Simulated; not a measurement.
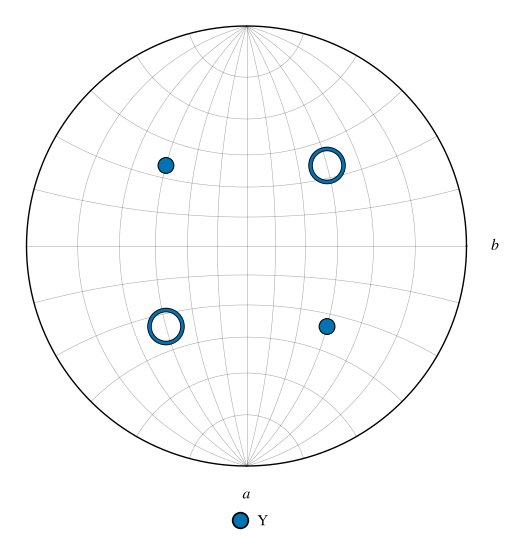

Directions from one antimony atom at (1/4, 1/4, 3/4) to its bonded neighbours, in stereographic projection down c (filled: above the plane of the page or in it, open: below). Crystal: YSb, the input geometry of an electronic-structure calculation (not necessarily at equilibrium); the starting structure was generated, so it need not be a known form of this composition. Geometry calculated from the standardised cell; symmetry tolerance 0.002 Å.

Neighbours are counted up to 3.84 Å for Y.

```cif
data_structure
_symmetry_space_group_name_H-M 'P 1'
_symmetry_Int_Tables_number 1
_cell_length_a 6.9365
_cell_length_b 6.9365
_cell_length_c 6.9365
_cell_angle_alpha 90.000
_cell_angle_beta 90.000
_cell_angle_gamma 90.000
_cell_volume 333.75
loop_
_atom_site_label
_atom_site_type_symbol
_atom_site_fract_x
_atom_site_fract_y
_atom_site_fract_z
_atom_site_occupancy
Y1 Y 0.00000 0.00000 0.00000 1
Sb1 Sb 0.25000 0.25000 0.75000 1
Y2 Y 0.00000 0.50000 0.50000 1
Sb2 Sb 0.25000 0.75000 0.25000 1
Y3 Y 0.50000 0.00000 0.50000 1
Sb3 Sb 0.75000 0.25000 0.25000 1
Y4 Y 0.50000 0.50000 0.00000 1
Sb4 Sb 0.75000 0.75000 0.75000 1
```

How many neighbours are there, and at what angles?

4: 4 Y at 3.00 Å. Angles between bonds: 109° (6×).

What is the site's symmetry in the crystal?

Point group -43m (Td), order 24: three −4 axes, four threefold axes, six mirror planes. In F-43m (No. 216) this is Wyckoff position 4d.

Time and hardware: the run behind this (2 atoms in its input) was stopped at its time limit after 31 min of wall time on one NVIDIA H100 GPU, with 2 threads of AMD EPYC 7R13 (Zen 3). The host was shared, and the program was a development build.
